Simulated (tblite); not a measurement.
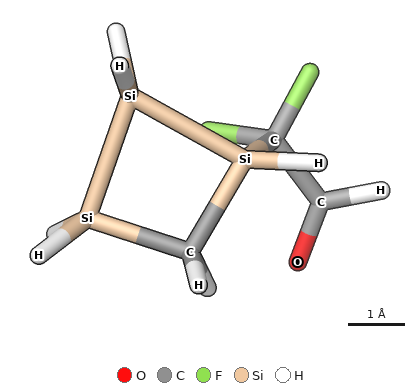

*The structure as given in the input (stick view, seen at a tilt).*

## Run report: C3H8F2OSi3, frequency calculation

C3H8F2OSi3, SMILES O=CC(F)(F)[Si@@H]1C[SiH2][SiH2]1, computed with GFN2-xTB harmonic vibrations, gas phase (tblite 0.8.0).

It belongs to a series of runs on one base structure; here: H on C replaced by CHO.

## The input
```
{"job": {"kind": "ir", "xc": "GFN2-xTB", "basis": "xTB"}, "charge": 0, "multiplicity": 1}
O     -1.945742    -0.087490    -1.933836
C     -2.373030    -0.223718    -0.815096
C     -1.617025    -0.772326     0.318135
F     -2.433856    -1.215338     1.322967
F     -0.809927    -1.829687     0.000653
Si    -0.439470     0.656538     1.026844
C      0.702576     1.108378    -0.450474
Si     2.256559    -0.007512    -0.136920
Si     1.350339    -0.530138     1.986981
H     -3.350611     0.189277    -0.499211
H     -1.428747     1.678791     1.407488
H      0.239130     0.929006    -1.419096
H      0.966020     2.164751    -0.441308
H      2.379744    -1.076244    -1.128454
H      3.500194     0.773044    -0.197044
H      1.096032    -1.903412     2.432042
H      1.900815     0.158109     3.165881
```

The first line tells a small driver script what to run in tblite; the rest is the geometry in Å.

Command:
```bash
OMP_NUM_THREADS=1 python <driver script> task.json out
```

## The program's output
```
mode    cm-1     km/mol
  1      31.0      0.39
  2      49.0      0.71
  3      88.1      0.56
  4     118.3      3.87
  5     152.3      0.63
  6     188.7      7.80
  7     219.8      5.02
  8     242.3     22.13
  9     300.7     24.87
 10     316.0     22.60
 11     325.7      2.70
 12     363.3      6.49
 13     397.8      2.51
 14     411.4     17.99
 15     422.8     30.70
 16     430.3      6.14
 17     464.9    123.27
 18     488.7      6.33
 19     544.8     29.14
 20     566.7    171.38
 21     611.6    133.15
 22     627.9     31.58
 23     643.3     92.42
 24     684.1    176.06
 25     690.9    117.83
 26     733.3    284.96
 27     785.3    232.46
 28     807.8    173.70
 29     830.5    124.37
 30     953.9     31.33
 31     963.0      4.74
 32    1028.5    113.89
 33    1112.1     58.74
 34    1180.7     66.00
 35    1351.8     19.14
 36    1459.2      6.72
 37    1738.8    429.11
 38    2163.8    180.68
 39    2168.3    356.49
 40    2191.7    322.51
 41    2220.7    325.73
 42    2252.6    286.51
 43    2768.7     95.78
 44    2993.0     19.07
 45    3006.1      1.37
```

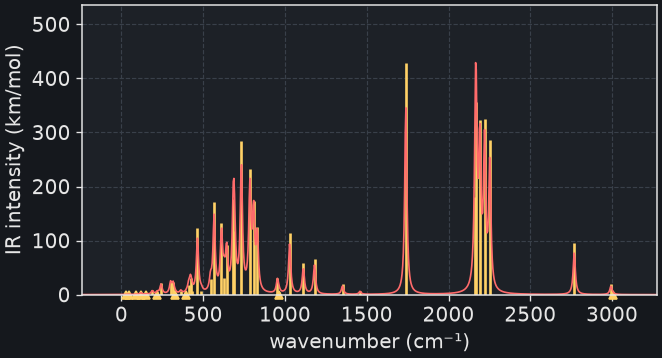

*Harmonic infrared spectrum, unscaled: sticks (degenerate modes added up, dark ones marked on the axis) with a Lorentzian envelope of 16 cm⁻¹ full width, scaled to the tallest stick.*

45 modes from 31 to 3006 cm⁻¹, none imaginary. The strongest line is at 1739 cm⁻¹ (429 km/mol).

## Summary

- outcome: converged
- total energy: −792.9604 eV
- zero-point energy: 60.1710 kcal/mol
- hardware: 1 CPU thread, shared host
- wall time: 1.5 s
- peak memory: 0.18 GiB

Hardware used: one thread of Arm Neoverse N1. The machine was shared with other jobs.
